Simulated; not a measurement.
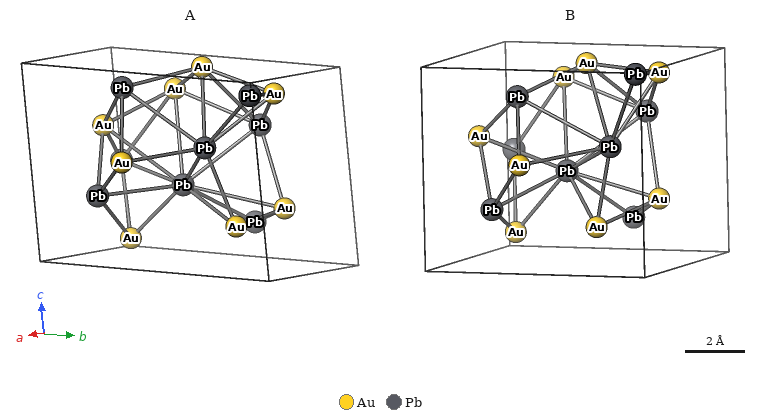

Two geometries of a crystal of PbAu (a generated structure, set up in P1) (coarse preliminary run), drawn at one scale. One is the start of a relaxation, the other its converged end. The picture is a ball-and-stick view of the cell of the calculation, seen slightly off an axis.

Computed with DFT PBE, scalar-relativistic, plane waves, PAW. Settings: plane-wave cutoff 420 eV; k-point mesh 3 × 3 × 3; occupations gaussian; smearing width 0.1 eV; no spin polarisation; cell and atoms relaxed; force threshold 0.04 eV/Å; at most 25 steps.

Question: Which geometry has the lower energy?

Answer: Structure A is the relaxed one. Case: elements placed on the bcc lattice at random, relaxed further on a centred mesh. After 11 accepted moves (13 points after the start) the energy has fallen by 0.360 eV per cell of the calculation. The largest force component goes from 0.13 to 0.021 eV/Å. Pressure: 0.45 GPa at the start and 0.05 GPa at the end. The line search rejected the trial step at point 10 of the run. At 1 point the geometry stayed and the basis and grid were re-selected for the new cell (energy shift of 1.3 meV per cell of the calculation at most each time). An Au atom moves most relative to the cell: 0.82 Å along [1 3 1]. Largest moves by element: Au 0.82 Å, Pb 0.72 Å. The drawn cell changes at constant volume: a 7.576 → 7.598 Å (+0.3 %), b 7.704 → 8.023 Å (+4.1 %), c 7.101 → 6.957 Å (−2.0 %), α 90.5° → 97.7°, β 86.8° → 81.6°, γ 99.5° → 102.0°. Near-neighbour distances that change, for instance: Au–Pb 3.237 → 4.605 Å, Au–Pb 4.405 → 3.264 Å, Au–Au 3.962 → 2.936 Å, Au–Pb 4.113 → 3.149 Å. Bond angles that change, for instance: Au–Pb–Au 145.4° → 105.2°, Au–Pb–Pb 152.4° → 113.8°, Pb–Au–Pb 104.9° → 141.5°. The space group stays P1 (No. 1).

The PBE cell relaxation behind this (16 atoms in its input) took 3.7 min of wall time on 4 threads of Intel Xeon 6975P-C (Granite Rapids), with a peak memory of 1.9 GiB. The command was `dft run input.yaml --threads 4 --pin off --max-ram 9216MiB --backend cpu --events-out ev --progress --plain --runs-dir out`. The host was shared, and the program was a development build.
